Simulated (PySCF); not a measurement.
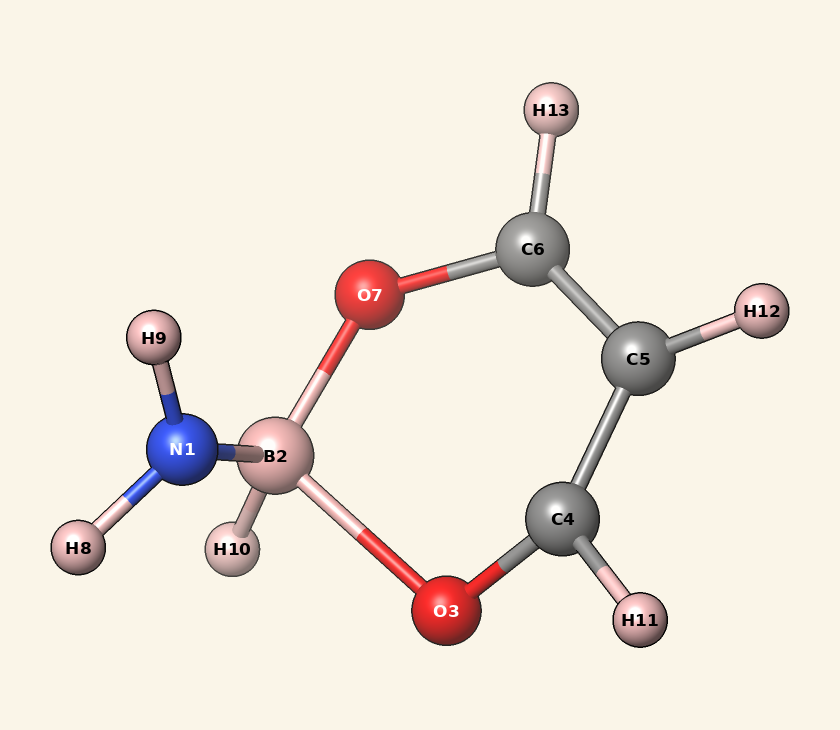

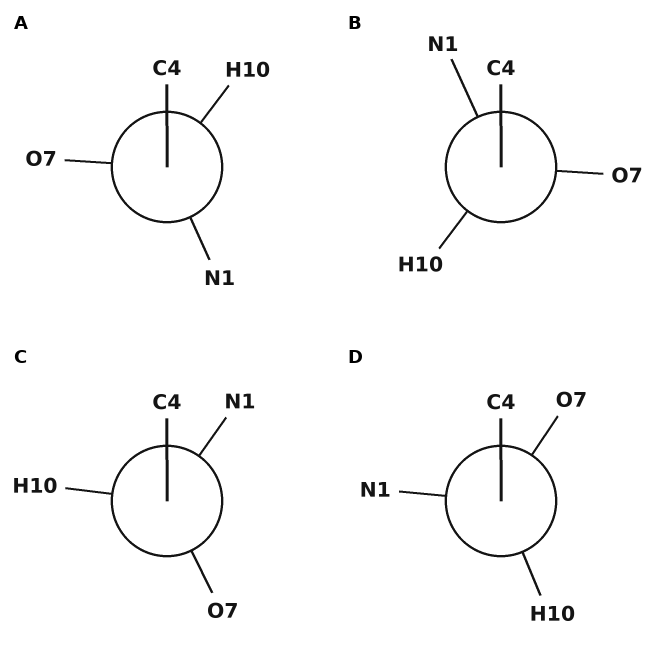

Distant atoms are faded towards the background colour. Bonds that would overlap in a projection are set slightly apart. Geometry: a frame of a GFN2-xTB molecular-dynamics simulation, not a minimum.

Question: Which Newman projection shows the view along O3–B2, with O3 in front?

Answer: D. The torsion angle C4–O3–B2–O7 is 34°, synclinal (gauche).

Run time: the PBE0/pcSseg-1 NMR shielding run behind this (13 atoms in its input) took 38 s (wall time) on one thread (processor not recorded).
